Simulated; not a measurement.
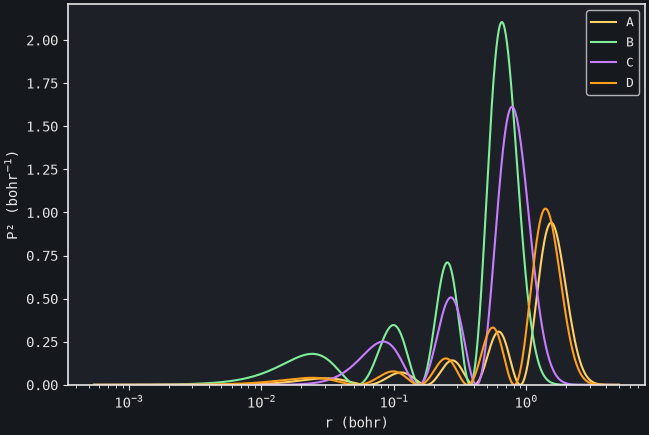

System: the uranium ion U⁸⁺, configuration [Xe] 4f14 5d10 6s2 6p4 (6p1/2: 2, 6p3/2: 2). Method: Dirac Kohn-Sham, relativistic LDA (MacDonald-Vosko exchange, VWN5 correlation), spin-unpolarised, spherical densities, finite nucleus; computed with the in-house radial solver.

```
Z 92
configuration [Hg] 6p4
relativity Dirac
functional lda_x_rel,vwn5
spin unpolarised
j_filling energy
nucleus finite rms 5.8571 fm
c 137.035999084
```

The plot shows the radial probability densities P² (large components) of 6p3/2, 5d3/2, 6p1/2 and 5p1/2.

Which curve belongs to which orbital?

A is 6p3/2; B is 5p1/2; C is 5d3/2; D is 6p1/2. 5p1/2: outer maximum at 0.653 bohr, ⟨r⟩ = 0.693 bohr, 3 nodes, eigenvalue −353.7 eV; 5d3/2: outer maximum at 0.779 bohr, ⟨r⟩ = 0.852 bohr, 2 nodes, eigenvalue −208.6 eV; 6p1/2: outer maximum at 1.39 bohr, ⟨r⟩ = 1.47 bohr, 4 nodes, eigenvalue −122.6 eV; 6p3/2: outer maximum at 1.54 bohr, ⟨r⟩ = 1.61 bohr, 4 nodes, eigenvalue −109.9 eV.

The run behind this took 0.18 s of wall time on one thread (processor not recorded).
